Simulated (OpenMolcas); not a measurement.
**How methods differ on C2H6Cl2Si (SMILES C[Si](C)(Cl)Cl)**

C2H6Cl2Si: 11 atoms, total charge 0, spin state singlet. SMILES: `C[Si](C)(Cl)Cl`. The shape is that of a PBE0-D4/def2-TZVP optimisation.

Quantity: the dipole moment, in D. The values are calculated.

| level | kind | program | value (D) | CPU time |
| --- | --- | --- | --- | --- |
| HF/def2-SVP | Hartree–Fock | OpenMolcas | 2.54 | 17 s |
| SVWN5/def2-SVP | LDA | OpenMolcas | 2.31 | 47 s |
| BLYP/def2-SVP | GGA | OpenMolcas | 2.18 | 58 s |
| M06-L/def2-SVP | meta-GGA | OpenMolcas | 2.51 | 71 s |
| r2SCAN/def2-SVP | meta-GGA | OpenMolcas | 2.43 | 67 s |
| B3LYP/def2-SVP | global hybrid | OpenMolcas | 2.30 | 65 s |
| BHLYP/def2-SVP | global hybrid | OpenMolcas | 2.41 | 56 s |
| M06-2X/def2-SVP | hybrid meta-GGA | OpenMolcas | 2.45 | 71 s |

The values span 2.18 to 2.54 D. Magnitudes only. Times are those of the runs behind each value, whatever else they computed, on shared processors: orders of magnitude only.

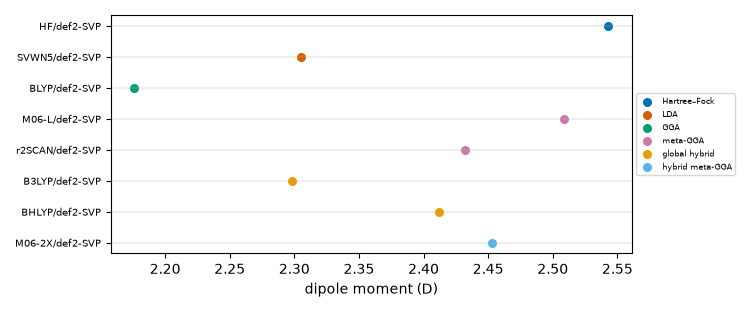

The values of the table, level by level.

Hardware used for the timed runs behind this: one thread of Arm Neoverse V1. The hosts were shared with other jobs.
